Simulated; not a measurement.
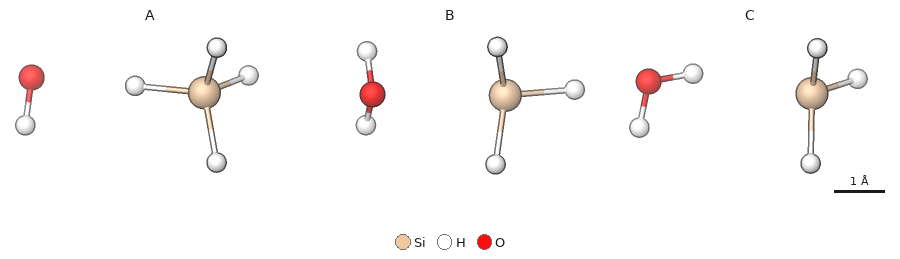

3 geometries from one relaxation of SiH₅O (multiplicity 2), in shuffled order. The picture is a ball-and-stick view, seen at a tilt.

The run was meant to prepare an end point of a later path (reaction) calculation, from a guessed geometry; whether the relaxed structure still is that end point isn't judged here.

Theory: UKS PBE/6-31G*. Set-up: collinear spin; force threshold 0.03 eV/Å; at most 50 steps.

Put them in the order of the run, from the start to the converged end.

A, C, B. They are steps 0, 10, 31, at +29.8 kcal/mol, +3.63 kcal/mol relative to the last. After 27 accepted moves (31 points after the start) the energy has fallen by 29.8 kcal/mol. The largest force component goes from 0.68 to 0.0059 eV/Å. The line search rejected the trial steps at points 5, 14, 17, 23 of the run, counted from 0. The forces were under the threshold at step 22 (counted from 0), but the run went on from there. The atom that moves furthest after the best rigid fit is an H atom (1.57 Å). By element the largest moves are H 1.57 Å, O 1.23 Å, Si 0.31 Å. Near-neighbour distances that change, for instance: H–Si 1.477 → 2.970 Å, H–O 2.204 → 0.979 Å, O–Si 3.681 → 2.701 Å, H–Si 1.497 → 1.513 Å. New bonds form, among them: H–O (2.20 → 0.98 Å). Bonds break, among them: H–Si (1.48 → 2.97 Å).

Limits of the set-up: the start holds two separate molecules, 2.2 Å apart at their closest, whose relative position is a soft coordinate and is computed without a dispersion correction.

Run time: the PBE/6-31G* relaxation behind this (7 atoms in its input) took 52 s of wall time on one thread of Arm Neoverse V1, with a peak memory of 0.12 GiB. Launch command: `dft run input.yaml --threads 1 --pin off --max-ram 2048MiB --backend cpu --events-out ev --progress --plain --runs-dir out`. The host was shared, so the time is rough. The program was a development build.
